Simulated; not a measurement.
# Hf₂CS₂ MXene monolayer from above and from the side

Hf₂CS₂ MXene monolayer; a = 3.410 Å in the plane. Cell and atoms were relaxed with PBE with D3(BJ) dispersion.

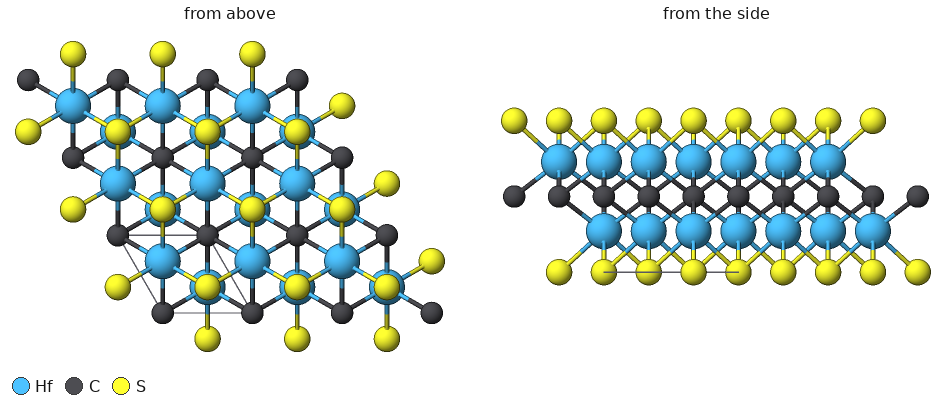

From bottom to top the planes hold S, Hf, C, Hf, S, and the layer measures 5.76 Å from the lowest to the highest nuclei. Each Hf has three S and three C neighbours, 2.37–2.51 Å away, at the corners of a distorted octahedron. Seen from above, the upper and lower neighbours of Hf show at different places, turned by about 60°, which tells the octahedron from a prism.

Run time: 1.9 min on 2 threads of Arm Neoverse V2, shared host (cell relaxation, PBE-D3(BJ), Hf2CS2, 5 atoms, k-mesh 12×12×1, cutoff 420 eV).
